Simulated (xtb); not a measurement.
SiH$_{4}$SO$_{2}$: molecular dynamics (part 1 of 2)

System: SiH$_{4}$SO$_{2}$.
Method: GFN2-xTB, ALPB solvent ethanol (xtb 6.7.1).

The dynamics carries a metadynamics bias. The geometry was optimised with GFN2-xTB.

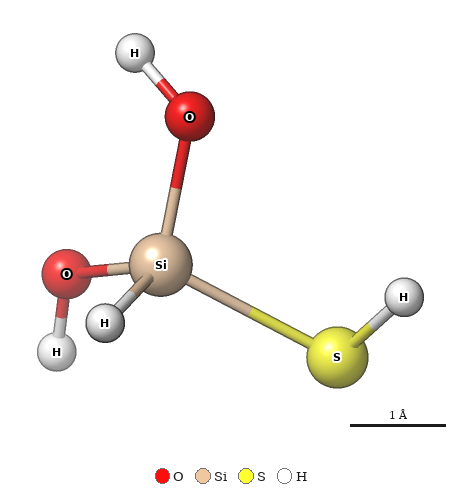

*The input geometry (ball-and-stick view, seen at a tilt).*

Bond lengths as drawn: H–O 0.95 Å, H–S 1.32 Å, H–Si 1.45 Å, O–Si 1.61 to 1.62 Å and S–Si 2.15 Å.

Input (mol.json)
```
{"schema_name": "qcschema_molecule", "schema_version": 2, "symbols": ["O", "Si", "O", "S", "H", "H", "H", "H"], "geometry": [-1.16477049, 2.45029448, -1.44541372, 0.21773424, 0.41146897, 0.37475159, 2.58185722, -0.76960986, -1.14984166, -2.35718768, -2.60483628, 1.23899893, -2.83982373, 3.01108961, -1.10271189, 1.07464945, 1.55781463, 2.71572541, 3.25465641, 0.09977754, -2.57822894, -0.59286378, -4.26407251, 1.84146252], "molecular_charge": 0, "molecular_multiplicity": 1}
```

File input.inp
```
$md
   temp=298.15
   time=0.3
   step=1
   dump=15
   hmass=1
   shake=0
   sccacc=1
$metadyn
   kpush=0.08
   alp=1.0
$gbsa
   gbsagrid=extreme
$scc
   broydamp=0.2
$wall
   potential=logfermi
   sphere: 6.1, all
$end
```

Launch command:
```bash
xtb mol.json --alpb ethanol --metadyn 10 --gfn2 --acc 0.001 -I input.inp | tee run.log
```

What the program printed
```
* xtb version 6.7.1
   ID    Z sym.   atoms
    1    8 O      1, 3
    2   14 Si     2
    3   16 S      4
    4    1 H      5-8
spherical wallpotential with radius    3.2279813 Å

           -------------------------------------------------
          |                Calculation Setup                |
           -------------------------------------------------

          program call               : xtb mol.json --alpb ethanol --metadyn 10 --gfn2 --acc 0.001 -I input.inp
          coordinate file            : mol.json
          omp threads                :                     1

           -------------------------------------------------
          |                 G F N 2 - x T B                 |
           -------------------------------------------------

      * Hamiltonian:
        H0-scaling (s, p, d)           1.850000    2.230000    2.230000
        zeta-weighting                 0.500000
      * Dispersion:
        s8                             2.700000
        a1                             0.520000
        a2                             5.000000
        s9                             5.000000
      * Repulsion:
        kExp                           1.500000    1.000000
        rExp                           1.000000
      * Coulomb:
        alpha                          2.000000
        third order                    shell-resolved
        anisotropic                    true
        a3                             3.000000
        a5                             4.000000
        cn-shift                       1.200000
        cn-exp                         4.000000
        max-rad                        5.000000

      * Solvation model:               ALPB
        Solvent                        ethanol
        Parameter file                 internal GFN2-xTB/ALPB
        Dielectric constant                2.5300E+01
        Reference state                gsolv [1 M gas/solution]
        Free energy shift                  3.4113E-03 Eh       2.1406E+00 kcal/mol
        Temperature                        2.9815E+02 K
        Density                            7.8930E-01 kg/L
        Solvent mass                       4.6070E+01 g/mol
        Interaction kernel             P16
        Born radius scaling (c1)           1.6245E+00
        Born radii integrator          GBOBC
        Born offset                        0.0000E+00 a0       0.0000E+00 AA
        H-bond correction              true
        Ion screening                  false
        Surface tension                    1.0000E-05 Eh       1.5569E+01 dyn/cm
        Grid points                              5810 per atom

          ...................................................
          :                      SETUP                      :
          :.................................................:
          :  # basis functions                  32          :
          :  # atomic orbitals                  30          :
          :  # shells                           14          :
          :  # electrons                        26          :
          :  max. iterations                   250          :
          :  Hamiltonian                  GFN2-xTB          :
          :  restarted?                      false          :
          :  GBSA solvation                   true          :
          :  PC potential                    false          :
          :  electronic temp.          300.0000000     K    :
          :  accuracy                    0.0010000          :
          :  -> integral cutoff          0.5500000E+02      :
          :  -> integral neglect         0.1000000E-10      :
          :  -> SCF convergence          0.1000000E-08 Eh   :
          :  -> wf. convergence          0.1000000E-06 e    :
          :  Broyden damping             0.2000000          :
          :  net charge                          0          :
          :  unpaired electrons                  0          :
          ...................................................

 iter      E             dE          RMSdq      gap      omega  full diag
   1    -15.3200314 -0.153200E+02  0.862E+00    6.33       0.0  T
   2    -15.3594968 -0.394654E-01  0.642E+00    6.04       1.0  T
   3    -15.3517175  0.777928E-02  0.207E+00    5.02       1.0  T
   4    -15.3730635 -0.213460E-01  0.166E+00    5.44       1.0  T
   5    -15.3608828  0.121807E-01  0.156E+00    4.95       1.0  T
   6    -15.3759255 -0.150427E-01  0.279E-01    5.30       1.0  T
   7    -15.3756643  0.261218E-03  0.326E-01    5.37       1.0  T
   8    -15.3759219 -0.257599E-03  0.769E-02    5.30       1.0  T
   9    -15.3759132  0.864593E-05  0.810E-02    5.30       1.0  T
  10    -15.3759262 -0.129808E-04  0.592E-02    5.30       1.0  T
  11    -15.3759499 -0.237146E-04  0.542E-03    5.31       6.5  T
  12    -15.3759498  0.151165E-06  0.681E-03    5.31       5.2  T
  13    -15.3759499 -0.150713E-06  0.225E-03    5.31      15.7  T
  14    -15.3759499 -0.117806E-07  0.102E-03    5.31      34.5  T
  15    -15.3759499 -0.589233E-08  0.342E-04    5.31     103.5  T
  16    -15.3759499 -0.342387E-09  0.660E-05    5.31     535.8  T
  17    -15.3759499  0.629008E-11  0.391E-05    5.31     903.7  T
  18    -15.3759499 -0.918554E-11  0.112E-05    5.31    3152.8  T
  19    -15.3759499 -0.621725E-13  0.253E-06    5.31   13996.8  T
  20    -15.3759499  0.355271E-14  0.793E-07    5.31   44572.2  T
  21    -15.3759499 -0.355271E-14  0.356E-07    5.31   99250.1  T

   *** convergence criteria satisfied after 21 iterations ***

         #    Occupation            Energy/Eh            Energy/eV
      -------------------------------------------------------------
         1        2.0000           -0.7940191             -21.6064
       ...           ...                  ...                  ...
         7        2.0000           -0.5047769             -13.7357
         8        2.0000           -0.4982601             -13.5583
         9        2.0000           -0.4795645             -13.0496
        10        2.0000           -0.4751929             -12.9307
        11        2.0000           -0.4630486             -12.6002
        12        2.0000           -0.4079774             -11.1016
        13        2.0000           -0.3729707             -10.1491 (HOMO)
        14                         -0.1776906              -4.8352 (LUMO)
        15                         -0.1464439              -3.9849
        16                         -0.1295638              -3.5256
        17                         -0.0997605              -2.7146
        18                         -0.0408915              -1.1127
       ...                                ...                  ...
        30                          0.8121129              22.0987
      -------------------------------------------------------------
                  HL-Gap            0.1952801 Eh            5.3138 eV
             Fermi-level           -0.2753307 Eh           -7.4921 eV

 SCC (total)                   0 d,  0 h,  0 min,  0.010 sec
 SCC setup                      ...        0 min,  0.001 sec ( 14.709%)
 Dispersion                     ...        0 min,  0.000 sec (  0.381%)
 classical contributions        ...        0 min,  0.000 sec (  0.098%)
 integral evaluation            ...        0 min,  0.001 sec ( 11.178%)
 iterations                     ...        0 min,  0.005 sec ( 53.442%)
 molecular gradient             ...        0 min,  0.002 sec ( 19.185%)
 printout                       ...        0 min,  0.000 sec (  0.883%)

         :::::::::::::::::::::::::::::::::::::::::::::::::::::
         ::                     SUMMARY                     ::
         :::::::::::::::::::::::::::::::::::::::::::::::::::::
         :: total energy             -15.282942467107 Eh    ::
         :: total w/o Gsasa/hb       -15.272242929511 Eh    ::
         :: gradient norm              0.010870013001 Eh/a0 ::
         :: HOMO-LUMO gap              5.313841987354 eV    ::
         ::.................................................::
         :: SCC energy               -15.375946874021 Eh    ::
         :: -> isotropic ES            0.077677930027 Eh    ::
         :: -> anisotropic ES         -0.001265135837 Eh    ::
         :: -> anisotropic XC         -0.001142435392 Eh    ::
         :: -> dispersion             -0.004479411747 Eh    ::
         :: -> Gsolv                  -0.015193093205 Eh    ::
         ::    -> Gelec               -0.004493555609 Eh    ::
         ::    -> Gsasa               -0.005731811480 Eh    ::
         ::    -> Ghb                 -0.008378989750 Eh    ::
         ::    -> Gshift               0.003411263635 Eh    ::
         :: repulsion energy           0.093004188458 Eh    ::
         :: add. restraining           0.000000218456 Eh    ::
         :: total charge              -0.000000000000 e     ::
         :::::::::::::::::::::::::::::::::::::::::::::::::::::

           -------------------------------------------------
          |                Property Printout                |
           -------------------------------------------------

    * Orbital Energies and Occupations

         #    Occupation            Energy/Eh            Energy/eV
      -------------------------------------------------------------
         1        2.0000           -0.7940191             -21.6064
         2        2.0000           -0.6978209             -18.9887
         3        2.0000           -0.6902336             -18.7822
         4        2.0000           -0.6383126             -17.3694
         5        2.0000           -0.5797534             -15.7759
         6        2.0000           -0.5410687             -14.7232
         7        2.0000           -0.5047769             -13.7357
         8        2.0000           -0.4982601             -13.5583
         9        2.0000           -0.4795645             -13.0496
        10        2.0000           -0.4751929             -12.9307
        11        2.0000           -0.4630486             -12.6002
        12        2.0000           -0.4079774             -11.1016
        13        2.0000           -0.3729707             -10.1491 (HOMO)
        14                         -0.1776906              -4.8352 (LUMO)
        15                         -0.1464439              -3.9849
        16                         -0.1295638              -3.5256
        17                         -0.0997605              -2.7146
        18                         -0.0408915              -1.1127
        19                         -0.0041658              -0.1134
        20                          0.0023911               0.0651
        21                          0.0253037               0.6885
        22                          0.0712912               1.9399
        23                          0.0896026               2.4382
        24                          0.1480731               4.0293
       ...                                ...                  ...
        30                          0.8121129              22.0987
      -------------------------------------------------------------
                  HL-Gap            0.1952801 Eh            5.3138 eV
             Fermi-level           -0.2753307 Eh           -7.4921 eV

     #   Z          covCN         q      C6AA      α(0)
     1   8 O        1.576    -0.494    22.807     6.444
     2  14 Si       3.345     0.602   110.190    20.984
     3   8 O        1.576    -0.493    22.786     6.441
     4  16 S        1.798    -0.455   161.339    21.379
     5   1 H        0.810     0.361     0.562     1.177
     6   1 H        0.921    -0.063     4.434     3.293
     7   1 H        0.811     0.368     0.548     1.162
     8   1 H        0.923     0.173     1.244     1.744

 Mol. C6AA /au·bohr⁶  :       1373.110764
 Mol. C8AA /au·bohr⁸  :      55029.703628
 Mol. α(0) /au        :         62.625657

Wiberg/Mayer (AO) data.
largest (>0.10) Wiberg bond orders for each atom
```

The xtb run behind this (8 atoms in its input) took 2 s of wall time on one thread of Intel Xeon 6975P-C (Granite Rapids). The host was shared with other jobs.
